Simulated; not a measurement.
```xyz
29

W    -0.0845   -0.4168   -0.0566
C     0.3553   -0.0491    2.3155
C     1.6499    0.4679    2.8313
C    -0.7285    0.7411    1.8260
C    -1.7560   -0.1691    1.3897
C    -1.2657   -1.5183    1.5048
C     0.0374   -1.4012    2.0825
H     2.1457   -0.2757    3.4696
H     1.5010    1.3920    3.4072
H     2.3067    0.6880    1.9733
H    -0.8119    1.8227    1.9145
H    -2.7752    0.1115    1.1473
H    -1.8184   -2.4417    1.3480
H     0.7311   -2.2278    2.2276
C     0.1975    0.6056   -2.2554
C     1.4575    1.2631   -2.6903
C    -0.1110   -0.7624   -2.3877
C    -1.3737   -1.0532   -1.7817
C    -1.8475    0.2037   -1.2628
C    -0.8466    1.2131   -1.4952
H     1.2809    2.3172   -2.9483
H     1.8915    0.7493   -3.5593
H     2.1804    1.2201   -1.8580
H     0.5676   -1.5067   -2.8014
H    -1.9202   -1.9907   -1.8534
H    -2.8467    0.3918   -0.8851
H    -0.9294    2.2751   -1.2713
F     1.7433    0.3459   -0.0114
F     1.0695   -1.9954   -0.3194
```

Geometry: PBE0-D4/def2-SVP; core potentials replace the inner electrons of W.

These are results of RKS PBE0-D4/def2-TZVP, not measurements.

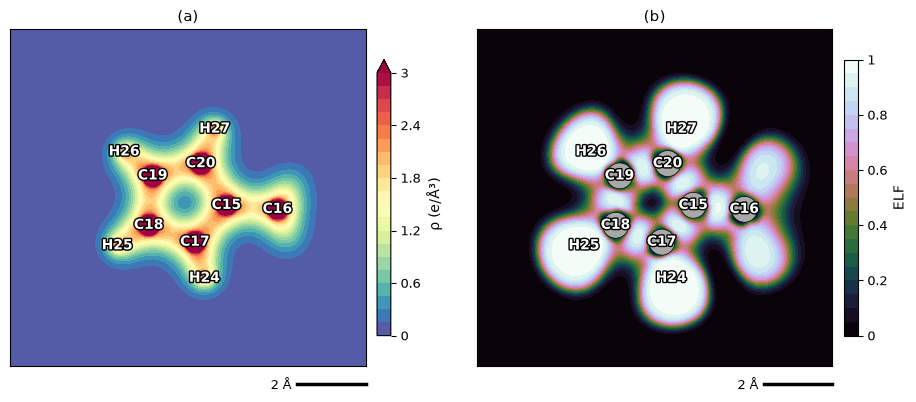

C₁₂H₁₄F₂W (W(C5H4Me)2F2). (a) electron density; (b) electron localisation function on the plane of atoms C18, C19 and C20. Grey discs cover the atomic cores in the ELF map.

Read the bonding off the picture.

Atoms in the plane: C and H.
C–C (1.41 Å): ρ is about 2.1 e/Å³ halfway; the ELF peaks at about 0.95 between the atoms; localised, covalent bonding.
C–H (1.09 Å): ρ at the midpoint is about 2.1 e/Å³; the ELF climbs to about 1 towards the hydrogen, as it does in any bond to H: an ordinary covalent bond to hydrogen.
C–C (1.49 Å): ρ at the midpoint is about 1.8 e/Å³; the ELF peaks at about 0.95 between the atoms; a covalent bond.

Cost: the PBE0-D4/def2-TZVP single point behind this (29 atoms in its input) took 26 s of wall time on 6 threads of Intel Xeon 6975P-C. The command was `dft run in.yaml --threads 6 --pin off --events-out ev --progress --plain --max-ram 7833MiB`. The host was shared, and the program was a development build.
